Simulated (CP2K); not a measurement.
**C2H5AlOS (SMILES OC(S)=[CH][AlH2]): IPEA1-xTB**

What is the vertical ionisation energy of C2H5AlOS at IPEA1-xTB? The job is set up through an ASE script.

The calculation is run with CP2K 2026.2.

4 further runs of the same task are left out: 1 that didn't finish, 3 set aside as unsound or not needed.

## 1. Starting point

C2H5AlOS has 10 atoms, charge 0, and is taken as a singlet. As SMILES, `OC(S)=[CH][AlH2]`. The shape comes from GFN2-xTB, which is rough for such elements, and wasn't checked as a minimum. This is one conformer, not always the lowest.

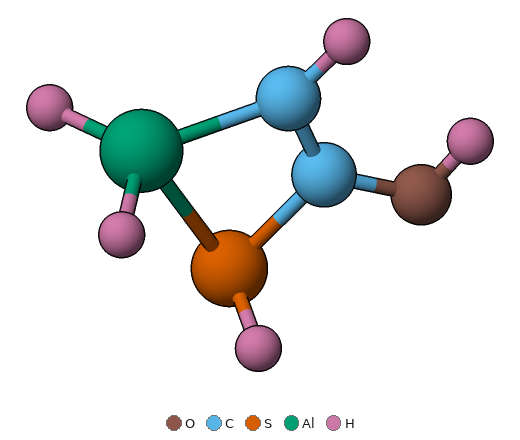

Viewed from a chosen angle; oxygen brown, carbon blue, sulfur orange, aluminium teal, hydrogen pink.

## 2. Energy and gradient at IPEA1-xTB

File calc.py:

```python
import numpy as np
from ase import Atoms
from ase.calculators.cp2k import CP2K

atoms = Atoms(['O', 'C', 'S', 'C', 'Al', 'H', 'H', 'H', 'H', 'H'],
              positions=[(-1.910030, -0.220960, -1.041330),
                         (-0.787110, 0.001300, -0.325150),
                         (-0.362950, -1.438530, 0.679890),
                         (-0.002520, 1.080070, -0.222680),
                         (1.419050, 0.278570, 0.919530),
                         (-2.166340, 0.576160, -1.524590),
                         (0.126180, -2.177820, -0.320420),
                         (-0.304000, 1.945350, -0.812000),
                         (2.550700, -0.502100, 0.189820),
                         (1.437020, 0.457970, 2.456930)])
atoms.set_cell([20.7, 20.1, 20.0])
atoms.center()
template = """
&FORCE_EVAL
   METHOD QUICKSTEP
   &DFT
      &QS
         METHOD XTB
         EPS_DEFAULT 1.0E-10
         &XTB
            GFN_TYPE TBLITE
            &TBLITE
               METHOD IPEA1
            &END TBLITE
            CHECK_ATOMIC_CHARGES F
         &END XTB
      &END QS
      ! cluster boundary conditions
      &POISSON
         PERIODIC NONE
         POISSON_SOLVER ANALYTIC
      &END POISSON
      ! SCF settings
      &SCF
         SCF_GUESS ATOMIC
         EPS_SCF 1.0E-07
         MAX_SCF 150
         ADDED_MOS 8
         &DIAGONALIZATION
            ALGORITHM STANDARD
         &END DIAGONALIZATION
         &MIXING
            METHOD DIRECT_P_MIXING
            ALPHA 0.4
         &END MIXING
         &SMEAR ON
            METHOD FERMI_DIRAC
            ELECTRONIC_TEMPERATURE [K] 300
         &END SMEAR
      &END SCF
      ! extra output
      &PRINT
         &MOMENTS
            PERIODIC F
            REFERENCE COM
            MAX_MOMENT 1
         &END MOMENTS
         &MO ON
            ENERGIES T
            OCCUPATION_NUMBERS T
            NDIGITS 6
            &EACH
               QS_SCF 0
            &END EACH
            ADD_LAST NUMERIC
         &END MO
         &HIRSHFELD OFF
         &END HIRSHFELD
      &END PRINT
   &END DFT
   ! structure
   &SUBSYS
   &END SUBSYS
&END FORCE_EVAL
"""
cp2k = CP2K(command="cp2k.psmp -s", label="job", inp=template, basis_set=None, basis_set_file=None, potential_file=None, pseudo_potential=None, xc=None, cutoff=None, max_scf=None, charge=None, uks=False,
            force_eval_method=None, print_level="LOW", poisson_solver=None, stress_tensor=False)
atoms.calc = cp2k
print("E / eV:", round(atoms.get_potential_energy(), 6))
forces = atoms.get_forces()
print(np.array2string(forces, precision=5, suppress_small=True))
print("largest force / (eV/A): %.4f" % np.linalg.norm(forces, axis=1).max())
```

Command:

```
OMP_NUM_THREADS=1 python calc.py
```

Standard output:

```text
E / eV: -473.019239
[[ 0.61724 -0.37822  0.66624]
 [-0.61868  0.20272 -0.51107]
 [ 0.18225  0.02731 -0.89185]
 [ 0.65049 -0.27273  0.5614 ]
 [-0.35476 -0.54124 -0.0081 ]
 [-0.00768  0.03925 -0.02059]
 [-0.27738  0.28246  0.55905]
 [-0.02693  0.12389 -0.08699]
 [-0.29156  0.46278  0.35336]
 [ 0.127    0.05378 -0.62144]]
largest force / (eV/A): 0.9838
```

job.out:

```text
CP2K| version string:                                       CP2K version 2026.2
 CP2K| Input file name                                                   job.inp

[... 16 lines left out ...]
 *** WARNING in qs_kind_types.F:2330 :: Information provided in the input ***
[... 11 lines left out ...]
 *** WARNING in qs_kind_types.F:2330 :: Information provided in the input ***
[... 83 lines left out ...]
  Repulsive potential energy:                                   0.17085825655317
[... 4 lines left out ...]
  Electronic entropic energy:                                  -0.00000000000000
[... 5 lines left out ...]
 TB_DIPOLE| Dipole type                                             non-periodic
[... 3 lines left out ...]
 TB_DIPOLE| Derivative [a.u.]       0.00000000       0.00000000       0.00000000
[... 39 lines left out ...]
 -------------------------------------------------------------------------------
```

It took 0.74 s on 1 thread of Arm Neoverse V2, shared host.

## 3. The doublet cation

File run.py:

```python
import numpy as np
from ase import Atoms
from ase.calculators.cp2k import CP2K

atoms = Atoms(['O', 'C', 'S', 'C', 'Al', 'H', 'H', 'H', 'H', 'H'],
              positions=[(-1.910030, -0.220960, -1.041330),
                         (-0.787110, 0.001300, -0.325150),
                         (-0.362950, -1.438530, 0.679890),
                         (-0.002520, 1.080070, -0.222680),
                         (1.419050, 0.278570, 0.919530),
                         (-2.166340, 0.576160, -1.524590),
                         (0.126180, -2.177820, -0.320420),
                         (-0.304000, 1.945350, -0.812000),
                         (2.550700, -0.502100, 0.189820),
                         (1.437020, 0.457970, 2.456930)])
atoms.set_cell([20.7, 20.1, 20.0])
atoms.center()
template = """
&FORCE_EVAL
  METHOD Quickstep
  &DFT
    CHARGE 1
    MULTIPLICITY 2
    UNRESTRICTED_KOHN_SHAM T
    &QS
      METHOD XTB
      EPS_DEFAULT 1.0E-10
      &XTB
        GFN_TYPE TBLITE
        &TBLITE
          METHOD IPEA1
        &END TBLITE
        CHECK_ATOMIC_CHARGES F
      &END XTB
    &END QS
    &POISSON
      PERIODIC NONE
      POISSON_SOLVER ANALYTIC
    &END POISSON
    &SCF
      SCF_GUESS ATOMIC
      EPS_SCF 1.0E-07
      MAX_SCF 150
      ADDED_MOS 4
      &DIAGONALIZATION
        ALGORITHM STANDARD
      &END DIAGONALIZATION
      &MIXING
        METHOD DIRECT_P_MIXING
        ALPHA 0.4
      &END MIXING
      &SMEAR ON
        METHOD FERMI_DIRAC
        ELECTRONIC_TEMPERATURE [K] 300
      &END SMEAR
    &END SCF
    &PRINT
      &MOMENTS
        PERIODIC F
        REFERENCE COM
        MAX_MOMENT 1
      &END MOMENTS
      &MO ON
        ENERGIES T
        OCCUPATION_NUMBERS T
        NDIGITS 6
        &EACH
          QS_SCF 0
        &END EACH
        ADD_LAST NUMERIC
      &END MO
      &HIRSHFELD OFF
      &END HIRSHFELD
    &END PRINT
  &END DFT
  &SUBSYS
  &END SUBSYS
&END FORCE_EVAL
"""
cp2k = CP2K(command="cp2k.psmp -s", label="molecule", inp=template, basis_set=None, basis_set_file=None, potential_file=None, pseudo_potential=None, xc=None, cutoff=None, max_scf=None, charge=None, uks=False,
            force_eval_method=None, print_level="LOW", poisson_solver=None, stress_tensor=False)
atoms.calc = cp2k
print("E / eV:", round(atoms.get_potential_energy(), 6))
forces = atoms.get_forces()
print(np.array2string(forces, precision=5, suppress_small=True))
print("largest force / (eV/A): %.4f" % np.linalg.norm(forces, axis=1).max())
```

Command:

```
OMP_NUM_THREADS=1 python run.py
```

Standard output:

```text
E / eV: -459.700286
[[ 3.0307   0.1789   2.07422]
 [-3.89846 -2.59898 -1.51128]
 [ 0.16393  0.23982 -0.88889]
 [ 1.92117  1.61755  0.55589]
 [-0.29281 -0.74815  0.01648]
 [-0.1778   0.19446 -0.27319]
 [-0.38015  0.23537  0.4637 ]
 [-0.04155  0.12017 -0.0309 ]
 [-0.39507  0.66577  0.36024]
 [ 0.07005  0.09509 -0.76628]]
largest force / (eV/A): 4.9231
```

molecule.out:

```text
CP2K| version string:                                       CP2K version 2026.2
 CP2K| Input file name                                              molecule.inp

[... 16 lines left out ...]
 *** WARNING in qs_kind_types.F:2330 :: Information provided in the input ***
[... 11 lines left out ...]
 *** WARNING in qs_kind_types.F:2330 :: Information provided in the input ***
[... 96 lines left out ...]
  Repulsive potential energy:                                   0.17085825655317
[... 4 lines left out ...]
  Electronic entropic energy:                                  -0.00002303991678
[... 5 lines left out ...]
 TB_DIPOLE| Dipole type                                             non-periodic
[... 3 lines left out ...]
 TB_DIPOLE| Derivative [a.u.]       0.00000000       0.00000000       0.00000000
[... 49 lines left out ...]
 -------------------------------------------------------------------------------
```

Run time: 0.76 s. Hardware: 1 thread of Arm Neoverse V2, shared host.

## 4. Summary of results

Level: IPEA1-xTB.

| quantity | value |
| --- | --- |
| singlet C2H5AlOS: total energy | -17.38314 Eh |
| singlet C2H5AlOS: dipole moment (from atomic charges alone) | 2.10 D |
| singlet C2H5AlOS: HOMO energy | -10.85 eV |
| singlet C2H5AlOS: LUMO energy | -6.71 eV |
| singlet C2H5AlOS: HOMO–LUMO gap | 4.14 eV |
| doublet cation: total energy | -16.89368 Eh |
| doublet cation: HOMO energy (highest over α and β) | -16.01 eV |
| doublet cation: LUMO energy (lowest over α and β) | -15.68 eV |
| vertical ionisation energy (to the doublet cation) | 13.319 eV |

**Reading.** The vertical ionisation energy comes to 13.32 eV (1285 kJ/mol). No empirical shift is applied, and without it xTB methods put this difference several eV too high. The dipole (singlet C2H5AlOS) comes from point charges on the atoms alone, without atomic dipoles, so it is partial.
